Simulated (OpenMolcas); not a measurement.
**RbNa (SMILES [Na][Rb]): SOS-MP2/def2-TZVPP (RICD fitting, core potential)**

Aim: the energy change on altering one bond length of RbNa at SOS-MP2/def2-TZVPP (RICD fitting, core potential), from 2 runs. 

The results are computed with OpenMolcas 26.06.

4 further runs of the same task are left out: 4 set aside as unsound or not needed.

### 1 Starting point

RbNa has 2 atoms, charge 0, and is taken as a singlet. SMILES: `[Na][Rb]`. The shape comes from GFN2-xTB, which is rough for such elements, and wasn't checked as a minimum.

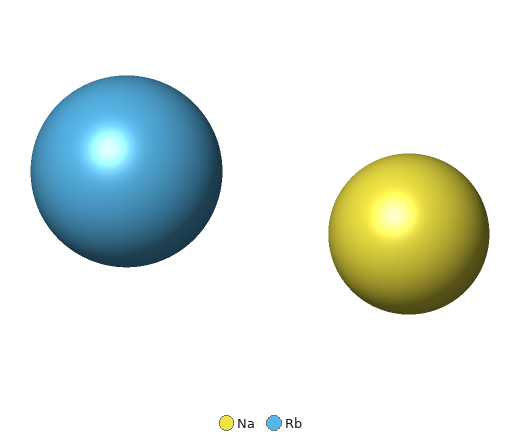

Viewed from a chosen angle; sodium yellow, rubidium blue.

### 2 A single-point energy at SOS-MP2/def2-TZVPP (RICD fitting, core potential)

test.inp

```
* NaRb SOS-MP2
&gateway
basisset
Na.def2-TZVPP....
Na1 0.000000 0.000000 0.000000 angstrom
End of Basis
basisset
Rb.def2-TZVPP....
Rb2 0.000000 0.000000 3.278080 angstrom
End of Basis
ricd
acd
&seward
&scf
prorbitals
0
&mbpt2
sosmp2
frozen
1
```

Command:

```
$ export MOLCAS_MEM=1860
$ pymolcas test.inp > test.log
```

The log of the run:

```text
--- Start Module: gateway ---
[...]
--- Stop Module: gateway /rc=_RC_ALL_IS_WELL_ ---
[...]
      Basis functions           72
[...]
--- Start Module: scf ---
[...]
       Convergence after   9 Iterations
[...]
::    Total SCF energy                               -185.6457356789
[...]
      Total spin, S                                     0.0000000000
[...]
      Total electronic charge=   20.000000
      Total            charge=   -0.000000
[...]
      Dipole Moment (debye):
      Origin of the operator (angstrom)=    0.0000    0.0000    2.5796
                   X= -4.1446E-16               Y= -3.7418E-16               Z=  4.0334E+00           Total=  4.0334E+00
      Quadrupole Moment (debye*angstrom):
[...]
--- Stop Module: scf /rc=_RC_ALL_IS_WELL_ ---
--- Start Module: mbpt2 ---
[...]
WARNING!
Default frozen orbitals as non valence orbitals is overwritten by user input.
Default values:   2
[...]
::    Total MBPT2 energy                             -185.9060744658
[...]
--- Stop Module: mbpt2 /rc=_RC_ALL_IS_WELL_ ---
[...]
```

It took 2.6 s on 1 thread of AMD EPYC 9R14 (Zen 4), shared host.

### 3 The distorted shape at the same level

test.input

```
&GATEWAY
BasisSet
Na.def2-TZVPP....
Na1 0.000000 0.000000 -4.917120 angstrom
End of Basis
BasisSet
Rb.def2-TZVPP....
Rb2 0.000000 0.000000 3.278080 angstrom
End of Basis
RICD
aCD
&SEWARD
&SCF
PrOrbitals = 0
&MBPT2
SOSMP2
Frozen = 1
```

Command:

```
$ export MOLCAS_MEM=1860
$ pymolcas test.input > test.log
```

The log of the run:

```text
--- Start Module: gateway ---
[...]
--- Stop Module: gateway /rc=_RC_ALL_IS_WELL_ ---
[...]
      Basis functions           72
[...]
--- Start Module: scf ---
[...]
       Convergence after  12 Iterations
[...]
::    Total SCF energy                               -185.6074046424
[...]
      Total spin, S                                     0.0000000000
[...]
      Total electronic charge=   20.000000
      Total            charge=   -0.000000
[...]
      Dipole Moment (debye):
      Origin of the operator (angstrom)=    0.0000    0.0000    1.5320
                   X=  8.2599E-16               Y=  1.0821E-15               Z=  8.2467E+00           Total=  8.2467E+00
      Quadrupole Moment (debye*angstrom):
[...]
--- Stop Module: scf /rc=_RC_ALL_IS_WELL_ ---
[...]
--- Start Module: mbpt2 ---
[...]
WARNING!
Default frozen orbitals as non valence orbitals is overwritten by user input.
Default values:   2
[...]
::    Total MBPT2 energy                             -185.8702828708
[...]
--- Stop Module: mbpt2 /rc=_RC_ALL_IS_WELL_ ---
[...]
```

Run time: 2.8 s. Hardware: 1 thread of AMD EPYC 9R14 (Zen 4), shared host.

### 4 Summary of results

Level: SOS-MP2/def2-TZVPP (RICD fitting, core potential), 1 core orbital frozen.

```
                                                           quantity          value
                                          first shape: total energy  -185.90607 Eh
                    first shape: dipole moment (mean-field density)         4.03 D
                   first shape: HOMO energy (Hartree–Fock orbitals)       -4.00 eV
                   first shape: LUMO energy (Hartree–Fock orbitals)        0.05 eV
                 first shape: HOMO–LUMO gap (Hartree–Fock orbitals)        4.05 eV
            first shape: correlation energy (1 core orbital frozen)     -260.3 mEh
                                      distorted shape: total energy  -185.87028 Eh
                distorted shape: dipole moment (mean-field density)         8.25 D
               distorted shape: HOMO energy (Hartree–Fock orbitals)       -2.92 eV
               distorted shape: LUMO energy (Hartree–Fock orbitals)       -0.97 eV
             distorted shape: HOMO–LUMO gap (Hartree–Fock orbitals)        1.95 eV
        distorted shape: correlation energy (1 core orbital frozen)     -262.9 mEh
energy change with the Na1–Rb2 bond stretched from 3.278 to 8.195 Å       0.974 eV
```

**Reading.** One bond (distorted shape) is far stretched, which a spin-restricted single reference describes badly; perturbation theory on it can break down and give far too much correlation. With the Na1–Rb2 bond stretched from 3.278 to 8.195 Å the energy rises by 0.97 eV (94.0 kJ/mol). The first shape isn't relaxed at this level, so the change isn't measured from a minimum. A restricted reference can't describe the breaking bond well at this length.
